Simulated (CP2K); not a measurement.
**PM3 run of SiH2O2F (SMILES O[Si](O)F)**

What is the vertical electron affinity of SiH2O2F at PM3? 

Program for the calculation: CP2K 2026.2.

3 further runs of the same task are left out: 2 that didn't finish, 1 set aside as unsound or not needed. Runs told in other sessions of the task aren't counted.

### Step 1. The system as given

SiH2O2F: 6 atoms, total charge 0, spin state doublet. SMILES: `O[Si](O)F`. The coordinates come from a PBE0-D4/def2-TZVP relaxation. This is one conformer, not always the lowest.

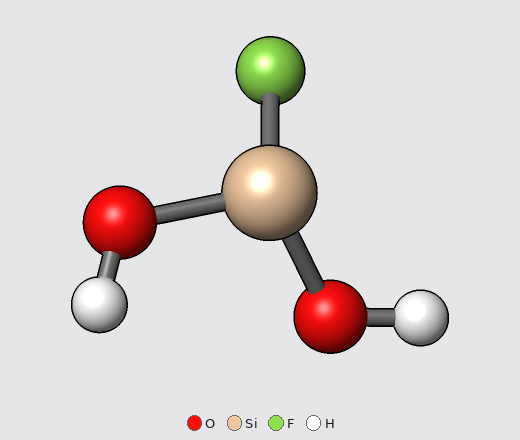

The structure, seen from a chosen angle (oxygen red, silicon light orange, fluorine green, hydrogen white).

### Step 2. A single-point energy at PM3

mol.inp reads:

```
&GLOBAL
    PROJECT mol
    RUN_TYPE ENERGY
    PRINT_LEVEL MEDIUM
&END GLOBAL

&FORCE_EVAL
    METHOD QS
    &DFT
        CHARGE 0
        MULTIPLICITY 2
        UKS T
        &QS
            METHOD PM3
            EPS_DEFAULT 1.0E-10
            &SE
                &COULOMB
                    CUTOFF [angstrom] 50
                    RC_RANGE [angstrom] 0
                &END COULOMB
                &EXCHANGE
                    CUTOFF [angstrom] 50
                    RC_RANGE [angstrom] 0
                &END EXCHANGE
            &END SE
        &END QS
        # no periodic images
        &POISSON
            PERIODIC NONE
            POISSON_SOLVER ANALYTIC
        &END POISSON
        &SCF
            SCF_GUESS ATOMIC
            EPS_SCF 1.0E-07
            MAX_SCF 100
            ADDED_MOS 2
            &DIAGONALIZATION
                ALGORITHM STANDARD
            &END DIAGONALIZATION
            &MIXING
                METHOD DIRECT_P_MIXING
                ALPHA 0.4
            &END MIXING
        &END SCF
        # extra output
        &PRINT
            &MOMENTS
                PERIODIC F
                REFERENCE COM
                MAX_MOMENT 1
            &END MOMENTS
            &MO ON
                ENERGIES T
                OCCUPATION_NUMBERS T
                NDIGITS 6
                &EACH
                    QS_SCF 0
                &END EACH
                ADD_LAST NUMERIC
            &END MO
            &HIRSHFELD OFF
            &END HIRSHFELD
        &END PRINT
    &END DFT
    # atoms, cell and kinds
    &SUBSYS
        # box in angstrom
        &CELL
            ABC [angstrom] 18.1 18.8 18.9
            PERIODIC NONE
        &END CELL
        &COORD
            O     -0.887300     1.032000    -0.626300
            Si     0.382900     0.026200    -0.446500
            O      0.346300    -0.560700     1.083400
            F      0.159400    -1.133900    -1.516300
            H     -1.051600     1.658800     0.081100
            H      1.092300    -1.086600     1.378500
        &END COORD
        &TOPOLOGY
            &CENTER_COORDINATES
            &END CENTER_COORDINATES
        &END TOPOLOGY
    &END SUBSYS
&END FORCE_EVAL
```

Started as:

```bash
$ OMP_NUM_THREADS=1 cp2k.psmp -i mol.inp > mol.out 2>&1
```

Output (excerpt; [...] marks lines left out):

```text
CP2K| version string:                                       CP2K version 2026.2
[...]
 GLOBAL| Method name                                                        CP2K
[...]
 GLOBAL| Run type                                                         ENERGY
[...]
                             - Atoms:                                          6
[...]
                             - Spherical basis functions:                     18
[...]
 Number of electrons:                                                         13
[...]
     1 P_Mix/Diag. 0.40E+00    0.0     0.37145422       -37.5595572491 -3.76E+01
[...]
    23 DIIS/Diag.  0.34E-07    0.0     0.00000004       -41.7183405597 -1.21E-13
  *** SCF run converged in    23 steps ***
  Core-core repulsion energy [eV]:                           1350.69547826192456
  Core Hamiltonian energy [eV]:                             -1931.77664857876675
  Two-electron integral energy [eV]:                        -1108.26521702453647
  Electronic energy [eV]:                                   -2485.90925709103476
  Total energy [eV]:                                        -1135.21377882911042
  Atomic reference energy [eV]:                              1125.33997846996590
  Heat of formation [kcal/mol]:                              -227.69526350492353
[...]
 SE_DIPOLE| Moment [Debye]         -1.65822353      -0.75184726      -1.46893168
 SE_DIPOLE| Derivative [a.u.]       0.00000000       0.00000000       0.00000000
 ENERGY| Total FORCE_EVAL ( QS ) energy [hartree]            -41.718340559721021
[...]
```

Wall time 0.24 s (1 thread of Arm Neoverse V2, shared host).

### Step 3. The singlet anion at the same level

molecule.inp reads:

```
&FORCE_EVAL
   METHOD QUICKSTEP
   &DFT
      CHARGE -1
      MULTIPLICITY 1
      &QS
         METHOD PM3
         EPS_DEFAULT 1.0E-10
         &SE
            &COULOMB
               CUTOFF [angstrom] 50
               RC_RANGE [angstrom] 0
            &END
            &EXCHANGE
               CUTOFF [angstrom] 50
               RC_RANGE [angstrom] 0
            &END
         &END
      &END
      &POISSON
         PERIODIC NONE
         POISSON_SOLVER ANALYTIC
      &END
      &SCF
         SCF_GUESS ATOMIC
         EPS_SCF 1.0E-07
         MAX_SCF 100
         ADDED_MOS 2
         &DIAGONALIZATION
            ALGORITHM STANDARD
         &END
         &MIXING
            METHOD DIRECT_P_MIXING
            ALPHA 0.4
         &END
      &END
      &PRINT
         &MOMENTS
            PERIODIC F
            REFERENCE COM
            MAX_MOMENT 1
         &END
         &MO ON
            ENERGIES T
            OCCUPATION_NUMBERS T
            NDIGITS 6
            &EACH
               QS_SCF 0
            &END
            ADD_LAST NUMERIC
         &END
         &HIRSHFELD OFF
         &END
      &END
   &END
   &SUBSYS
      &CELL
         ABC [angstrom] 18.1 18.8 18.9
         PERIODIC NONE
      &END
      &COORD
         O     -0.887300     1.032000    -0.626300
         Si     0.382900     0.026200    -0.446500
         O      0.346300    -0.560700     1.083400
         F      0.159400    -1.133900    -1.516300
         H     -1.051600     1.658800     0.081100
         H      1.092300    -1.086600     1.378500
      &END
      &TOPOLOGY
         &CENTER_COORDINATES
         &END
      &END
   &END
&END
&GLOBAL
   PROJECT_NAME molecule
   RUN_TYPE ENERGY
   PRINT_LEVEL MEDIUM
&END
```

Started as:

```bash
$ OMP_NUM_THREADS=1 cp2k.psmp -i molecule.inp > molecule.out 2>&1
```

Output (excerpt; [...] marks lines left out):

```text
CP2K| version string:                                       CP2K version 2026.2
[...]
 GLOBAL| Method name                                                        CP2K
[...]
 GLOBAL| Run type                                                         ENERGY
[...]
                             - Atoms:                                          6
[...]
                             - Spherical basis functions:                     18
[...]
 Number of electrons:                                                         26
[...]
     1 P_Mix/Diag. 0.40E+00    0.0     0.62318443       -37.9139747771 -3.79E+01
[...]
    21 DIIS/Diag.  0.37E-07    0.0     0.00000007       -41.7578634429 -2.13E-14
  *** SCF run converged in    21 steps ***
  Core-core repulsion energy [eV]:                           1350.69547826192456
  Core Hamiltonian energy [eV]:                             -1962.97763535025410
  Two-electron integral energy [eV]:                        -1048.01418817210811
  Electronic energy [eV]:                                   -2486.98472943630804
  Total energy [eV]:                                        -1136.28925117438348
  Atomic reference energy [eV]:                              1125.33997846996590
  Heat of formation [kcal/mol]:                              -252.49624692995533
[...]
 SE_DIPOLE| Moment [Debye]          1.49482093       1.02932901      -1.73372313
 SE_DIPOLE| Derivative [a.u.]       0.00000000       0.00000000       0.00000000
 ENERGY| Total FORCE_EVAL ( QS ) energy [hartree]            -41.757863442898973
[...]
```

Run time: 0.22 s. Hardware: 1 thread of Arm Neoverse V2, shared host.

### Step 4. What came out

At PM3:

| quantity | value |
| --- | --- |
| doublet SiH2O2F: total energy | -41.71834 Eh |
| doublet SiH2O2F: dipole moment | 2.34 D |
| doublet SiH2O2F: HOMO energy (highest over α and β) | -7.33 eV |
| doublet SiH2O2F: LUMO energy (lowest over α and β) | -1.01 eV |
| doublet SiH2O2F: heat of formation | -227.7 kcal/mol |
| singlet anion: total energy | -41.75786 Eh |
| singlet anion: HOMO energy | -1.14 eV |
| singlet anion: LUMO energy | 6.96 eV |
| singlet anion: HOMO–LUMO gap | 8.10 eV |
| singlet anion: heat of formation | -252.5 kcal/mol |
| vertical electron affinity (to the singlet anion) | 1.075 eV |

In words: At fixed nuclei the extra electron is bound by 1.08 eV (25 kcal/mol). A minimal valence basis can't be trusted even for the sign of an electron affinity.
